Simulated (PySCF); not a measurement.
# C₃H₁₃NSi₂: electronic excitations at several levels of theory

How much do the electronic excitations of C₃H₁₃NSi₂ (`CN(C)[SiH2]C[SiH3]`) depend on the level of theory, and what does each level cost?

Computed with PySCF 2.14.0, with density-fitted response routines of our own, on a single molecule in the gas phase. Atoms are numbered from 0 throughout.

### 1 The molecule as given

19 atoms, charge 0, multiplicity 1; geometry from: GFN2-xTB.

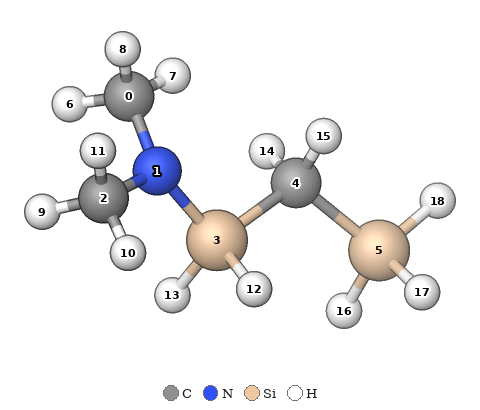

The starting geometry (carbon grey, nitrogen blue, silicon light orange, hydrogen white), atoms numbered; sticks join atoms by distance.

### 2 Relaxing the molecule at PBE0-D3(BJ)/def2-SVP

Job settings and geometry (Å):

```
{"job": {"xc": "PBE0", "basis": "def2-SVP", "d3": "d3bj", "grid": 1, "kind": "geom"}, "charge": 0, "multiplicity": 1}
C     -1.851459     1.041081     0.586318
N     -1.341550    -0.271955     0.280184
C     -2.400141    -1.203090    -0.012485
Si     0.233112    -0.530499    -0.367810
C      1.449752     0.620043     0.516483
Si     3.264110     0.215631     0.162751
H     -2.384627     1.481261    -0.266237
H     -1.033861     1.700537     0.861529
H     -2.549899     0.979878     1.426416
H     -2.976948    -0.901676    -0.895795
H     -1.980265    -2.187770    -0.196140
H     -3.086904    -1.264176     0.836681
H      0.511042    -1.941678    -0.082738
H      0.354935    -0.306980    -1.823482
H      1.265182     1.652260     0.219253
H      1.277154     0.572890     1.591352
H      3.540258     0.354592    -1.268175
H      3.573827    -1.149864     0.587196
H      4.126478     1.148765     0.897894
```

What it wrote:

```text
step   0  E = -755.12992892  max force = 0.014807
step   1  E = -755.13355757  max force = 0.004187
step   2  E = -755.13373753  max force = 0.001422
step   3  E = -755.13375047  max force = 0.002578
step   4  E = -755.13379088  max force = 0.000501
step   5  E = -755.13380751  max force = 0.000339
step   6  E = -755.13384917  max force = 0.000783
step   7  E = -755.13387256  max force = 0.000493
step   8  E = -755.13389087  max force = 0.000295
step   9  E = -755.13389860  max force = 0.000182
optimisation converged
```

Wall time 1.7 min (1 thread, shared host).

Step by step:

| step | energy from step 0 (eV) | largest force component (eV/Å) |
| --- | --- | --- |
| 0 | 0.0000 | 0.7614 |
| 1 | -0.0987 | 0.2153 |
| 2 | -0.1036 | 0.0731 |
| 3 | -0.1040 | 0.1326 |
| 4 | -0.1051 | 0.0258 |
| 5 | -0.1055 | 0.0174 |
| 6 | -0.1067 | 0.0403 |
| 7 | -0.1073 | 0.0254 |
| 8 | -0.1078 | 0.0152 |
| 9 | -0.1080 | 0.0094 |

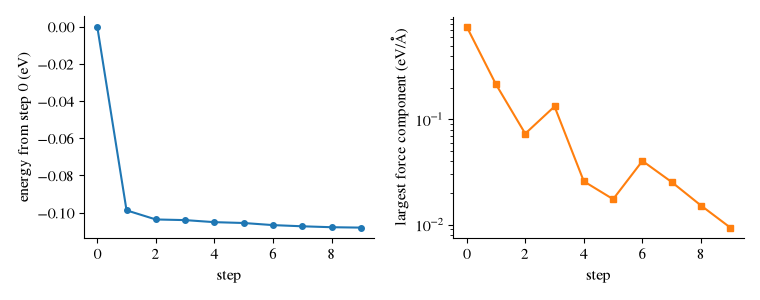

Energy and force, step by step.

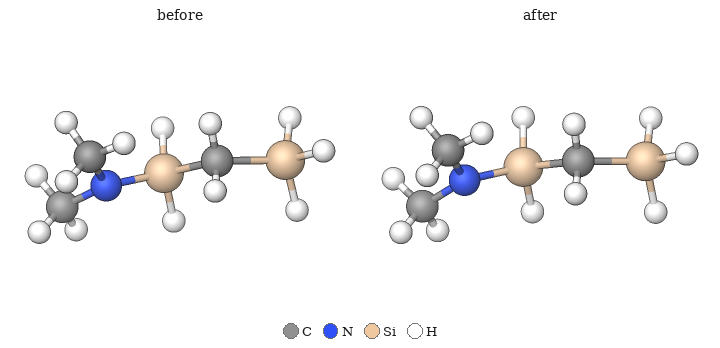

Before and after, at one scale.

Distances of close pairs at the start and the end, largest changes first:

| bond | before (Å) | after (Å) | change (Å) |
| --- | --- | --- | --- |
| Si5–H17 | 1.463 | 1.495 | +0.032 |
| Si5–H16 | 1.464 | 1.496 | +0.032 |
| Si3–H12 | 1.466 | 1.495 | +0.029 |
| Si5–H18 | 1.468 | 1.496 | +0.028 |
| Si3–H13 | 1.478 | 1.506 | +0.028 |
| N1–Si3 | 1.722 | 1.739 | +0.017 |
| Si3–C4 | 1.894 | 1.878 | -0.015 |
| C0–H7 | 1.086 | 1.100 | +0.015 |

The end geometry stands in the next job.

| at the end point | value |
| --- | --- |
| point group (found at 0.08 Å tolerance) | C1 |
| rotational constants (GHz, main isotopes) | 5.740, 0.913, 0.833 |
| dipole moment (D) | 1.53 |

### 3 TDDFT and polarisability: HF/def2-SVPD

Job settings and geometry (Å):

```
{"job": {"kind": "uv", "xc": "HF", "basis": "def2-SVPD", "ip": true}, "charge": 0, "multiplicity": 1}
C     -1.789140     1.201582     0.487978
N     -1.276897    -0.115586     0.211625
C     -2.301098    -1.113215     0.035028
Si     0.321505    -0.348546    -0.433325
C      1.583084     0.654092     0.531661
Si     3.374604     0.205608     0.173395
H     -2.399508     1.614140    -0.342244
H     -0.969331     1.910017     0.680543
H     -2.430207     1.193337     1.389391
H     -2.956828    -0.915036    -0.838186
H     -1.852873    -2.108625    -0.104364
H     -2.954456    -1.166024     0.926141
H      0.603940    -1.813068    -0.324260
H      0.469285     0.029514    -1.883263
H      1.452864     1.726643     0.306471
H      1.393438     0.518716     1.610353
H      3.671055     0.351839    -1.285502
H      3.649836    -1.210424     0.567226
H      4.308684     1.094492     0.931919
```

Method: TDDFT HF/def2-SVPD, vertical, gas phase, core orbitals frozen in the response.

What it wrote:

```text
final grid: 138304 points
cycle   1  E = -753.1301665044  dE =  4.271e-01  |g| = 4.194e-01  |ddm| = 4.876e+00
cycle   2  E = -753.1981156100  dE = -6.795e-02  |g| = 1.210e-01  |ddm| = 9.109e-01
cycle   3  E = -753.2036451162  dE = -5.530e-03  |g| = 4.499e-02  |ddm| = 3.722e-01
cycle   4  E = -753.2042951173  dE = -6.500e-04  |g| = 6.901e-03  |ddm| = 1.215e-01
cycle   5  E = -753.2043152742  dE = -2.016e-05  |g| = 2.638e-03  |ddm| = 2.422e-02
cycle   6  E = -753.2043181834  dE = -2.909e-06  |g| = 7.576e-04  |ddm| = 8.053e-03
cycle   7  E = -753.2043184550  dE = -2.715e-07  |g| = 1.755e-04  |ddm| = 2.123e-03
cycle   8  E = -753.2043184790  dE = -2.403e-08  |g| = 4.096e-05  |ddm| = 7.209e-04
cycle   9  E = -753.2043184803  dE = -1.278e-09  |g| = 1.099e-05  |ddm| = 1.471e-04
cycle  10  E = -753.2043184804  dE = -1.112e-10  |g| = 3.660e-06  |ddm| = 4.480e-05
converged SCF energy = -753.2043184804

Static polarisability (au): isotropic 94.189, principal 82.110 89.149 111.309

Singlet excitations
state   eV       nm        f      main configurations
  1   7.3092    169.6   0.02288   H->L+1 0.49, H->L 0.23
  2   8.0103    154.8   0.04075   H->L+2 0.37, H->L 0.27, H->L+7 0.16
  3   8.2060    151.1   0.04414   H->L+4 0.22, H->L+5 0.17, H->L+3 0.12
  4   8.6354    143.6   0.02641   H->L+3 0.44, H->L+2 0.11, H->L+5 0.11
  5   8.8534    140.0   0.05966   H->L+4 0.29, H->L+5 0.25, H->L+3 0.14
  6   9.1147    136.0   0.02167   H->L+8 0.33, H->L+7 0.19, H->L+9 0.10
  7   9.2669    133.8   0.00184   H-1->L 0.30, H->L+7 0.16, H-1->L+2 0.14
  8   9.4895    130.7   0.00499   H-1->L+2 0.08, H->L+7 0.08, H-1->L 0.08
  9   9.5671    129.6   0.18848   H->L+10 0.42, H->L+11 0.12
 10   9.6962    127.9   0.08180   H-1->L+4 0.15, H-1->L+3 0.10, H-1->L+1 0.08

Triplet excitations (Tamm-Dancoff, eV): 6.9816 7.5488 7.7481 8.1593
Vertical ionisation energy (delta-SCF) = 7.1791 eV
```

Run time: 24 s. Hardware: 1 thread, shared host.

Frontier orbitals and where they lie:

| orbital | eV | atoms |
| --- | --- | --- |
| HOMO−3 | -12.64 | Si3 28 %, H12 18 %, H13 17 % |
| HOMO−2 | -12.41 | C4 28 %, Si5 24 %, H16 10 % |
| HOMO−1 | -11.86 | C4 34 %, Si5 16 %, Si3 16 % |
| HOMO | -9.55 | N1 52 %, C2 9 %, C0 8 % |
| LUMO | 2.46 | Si5 35 %, Si3 14 %, C0 7 % |
| LUMO+1 | 2.76 | Si5 25 %, C2 13 %, C0 10 % |
| LUMO+2 | 3.03 | Si5 13 %, C4 11 %, Si3 10 % |

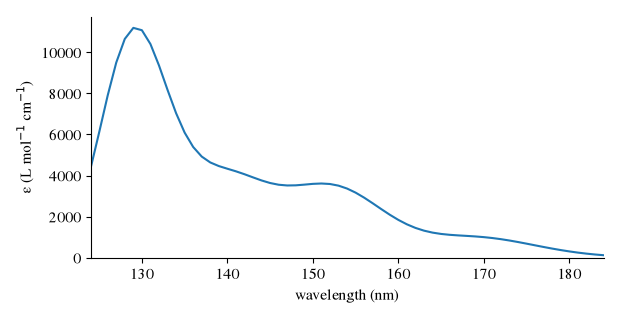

Absorption spectrum: each of the 10 states is a Gaussian band of 0.4 eV half-width at 1/e. Beyond the last state computed it falls off for lack of states.

Further results of this job:

| property | computed |
| --- | --- |
| dipole moment (D) | 1.48 |
| polarisability (Å³) | 13.96 |
| HOMO–LUMO gap (eV) | 12.01 |
| −ε(HOMO) (eV) | 9.55 |

### 4 TDDFT and polarisability: LDA/def2-SVPD

Same as in step 3 but for these lines:

```diff
@@ -1,2 +1,2 @@
-{"job": {"kind": "uv", "xc": "HF", "basis": "def2-SVPD", "ip": true}, "charge": 0, "multiplicity": 1}
+{"job": {"kind": "uv", "xc": "LDA", "basis": "def2-SVPD", "ip": true}, "charge": 0, "multiplicity": 1}
 C     -1.789140     1.201582     0.487978
```

With the program's defaults for keys left out, this is: TDDFT LDA/def2-SVPD, vertical, gas phase, core orbitals frozen in the response.

What it wrote:

```text
coarse grid: 15632 points
cycle   1  E = -751.4308054883  dE =  6.983e-02  |g| = 6.306e-01  |ddm| = 5.608e+00
cycle   2  E = -751.1736810505  dE =  2.571e-01  |g| = 1.157e+00  |ddm| = 2.353e+00
cycle   3  E = -751.5321985168  dE = -3.585e-01  |g| = 1.724e-01  |ddm| = 1.684e+00
cycle   4  E = -751.5383222965  dE = -6.124e-03  |g| = 7.221e-02  |ddm| = 2.651e-01
cycle   5  E = -751.5394125751  dE = -1.090e-03  |g| = 1.681e-02  |ddm| = 1.025e-01
cycle   6  E = -751.5394921525  dE = -7.958e-05  |g| = 7.285e-03  |ddm| = 3.385e-02
cycle   7  E = -751.5395060249  dE = -1.387e-05  |g| = 9.040e-04  |ddm| = 9.272e-03
cycle   8  E = -751.5395062770  dE = -2.521e-07  |g| = 2.098e-04  |ddm| = 2.222e-03
final grid: 138304 points
cycle   9  E = -751.6544680131  dE = -5.341e-05  |g| = 3.611e-03  |ddm| = 1.567e-01
cycle  10  E = -751.6544629188  dE =  5.094e-06  |g| = 5.693e-03  |ddm| = 1.090e-02
cycle  11  E = -751.6544712886  dE = -8.370e-06  |g| = 6.946e-04  |ddm| = 6.902e-03
cycle  12  E = -751.6544713977  dE = -1.091e-07  |g| = 3.447e-04  |ddm| = 1.276e-03
cycle  13  E = -751.6544714216  dE = -2.389e-08  |g| = 7.076e-05  |ddm| = 4.221e-04
cycle  14  E = -751.6544714228  dE = -1.195e-09  |g| = 3.228e-05  |ddm| = 1.507e-04
cycle  15  E = -751.6544714230  dE = -2.717e-10  |g| = 5.355e-06  |ddm| = 4.065e-05
converged SCF energy = -751.6544714230

Static polarisability (au): isotropic 110.325, principal 92.834 101.778 136.363

Singlet excitations
state   eV       nm        f      main configurations
  1   4.5828    270.5   0.01496   H->L 0.95
  2   4.6786    265.0   0.00465   H->L+1 0.95
  3   5.1984    238.5   0.03051   H->L+2 0.99
  4   5.3514    231.7   0.00176   H->L+3 0.99
  5   5.6062    221.2   0.00117   H->L+4 0.99
  6   5.7821    214.4   0.00363   H->L+5 1.00
  7   5.9620    208.0   0.00260   H->L+6 0.99
  8   6.2581    198.1   0.00465   H->L+7 0.73, H->L+8 0.26
  9   6.3659    194.8   0.02042   H->L+8 0.65, H->L+7 0.21, H->L+9 0.12
 10   6.5596    189.0   0.01139   H->L+10 0.92

Triplet excitations (Tamm-Dancoff, eV): 4.5074 4.5461 5.1137 5.3266
Vertical ionisation energy (delta-SCF) = 8.0913 eV
```

Run time: 67 s. Hardware: 1 thread, shared host.

In short: HOMO -5.11 eV, LUMO -0.57 eV; lowest singlet 4.58 eV.

### 5 Ultraviolet spectrum: PBE/def2-SVPD

Same as in step 4 but for these lines:

```diff
@@ -1,2 +1,2 @@
-{"job": {"kind": "uv", "xc": "LDA", "basis": "def2-SVPD", "ip": true}, "charge": 0, "multiplicity": 1}
+{"job": {"kind": "uv", "xc": "PBE", "basis": "def2-SVPD", "ip": true}, "charge": 0, "multiplicity": 1}
 C     -1.789140     1.201582     0.487978
```

With the program's defaults for keys left out, this is: TDDFT PBE/def2-SVPD, vertical, gas phase, core orbitals frozen in the response.

What it wrote:

```text
coarse grid: 15632 points
cycle   1  E = -754.8130275242  dE =  5.680e-02  |g| = 6.051e-01  |ddm| = 5.618e+00
cycle   2  E = -754.6007954608  dE =  2.122e-01  |g| = 1.071e+00  |ddm| = 2.163e+00
cycle   3  E = -754.9065779739  dE = -3.058e-01  |g| = 1.630e-01  |ddm| = 1.525e+00
cycle   4  E = -754.9122285168  dE = -5.651e-03  |g| = 6.645e-02  |ddm| = 2.576e-01
cycle   5  E = -754.9131825260  dE = -9.540e-04  |g| = 1.427e-02  |ddm| = 9.646e-02
cycle   6  E = -754.9132400618  dE = -5.754e-05  |g| = 6.323e-03  |ddm| = 2.968e-02
cycle   7  E = -754.9132506538  dE = -1.059e-05  |g| = 8.309e-04  |ddm| = 8.068e-03
cycle   8  E = -754.9132508709  dE = -2.171e-07  |g| = 1.595e-04  |ddm| = 1.931e-03
final grid: 138304 points
cycle   9  E = -755.0369964234  dE = -3.604e-05  |g| = 1.282e-02  |ddm| = 1.675e-01
cycle  10  E = -755.0369046706  dE =  9.175e-05  |g| = 2.255e-02  |ddm| = 4.075e-02
cycle  11  E = -755.0370378892  dE = -1.332e-04  |g| = 2.745e-03  |ddm| = 2.770e-02
cycle  12  E = -755.0370395683  dE = -1.679e-06  |g| = 3.728e-04  |ddm| = 3.049e-03
cycle  13  E = -755.0370396040  dE = -3.569e-08  |g| = 1.316e-04  |ddm| = 7.897e-04
cycle  14  E = -755.0370396085  dE = -4.538e-09  |g| = 4.064e-05  |ddm| = 2.064e-04
cycle  15  E = -755.0370396090  dE = -4.140e-10  |g| = 7.774e-06  |ddm| = 6.439e-05
converged SCF energy = -755.0370396090

Static polarisability (au): isotropic 107.679, principal 90.638 99.508 132.892

Singlet excitations
state   eV       nm        f      main configurations
  1   4.6895    264.4   0.01360   H->L 0.99
  2   4.8391    256.2   0.00514   H->L+1 0.98
  3   5.2493    236.2   0.03080   H->L+2 1.00
  4   5.3949    229.8   0.00042   H->L+3 1.00
  5   5.7249    216.6   0.00166   H->L+4 0.99
  6   5.8218    213.0   0.00405   H->L+5 1.00
  7   6.0232    205.8   0.00344   H->L+6 0.99
  8   6.3127    196.4   0.00275   H->L+7 0.91, H->L+8 0.08
  9   6.4154    193.3   0.01523   H->L+8 0.82, H->L+9 0.09
 10   6.6022    187.8   0.01157   H->L+10 0.88, H->L+9 0.09

Triplet excitations (Tamm-Dancoff, eV): 4.6110 4.6884 5.1237 5.3705
Vertical ionisation energy (delta-SCF) = 7.9776 eV
```

It took 1.7 min on 1 thread, shared host.

In short: HOMO -5.04 eV, LUMO -0.38 eV; lowest singlet 4.69 eV.

[end of part 1 of 2]
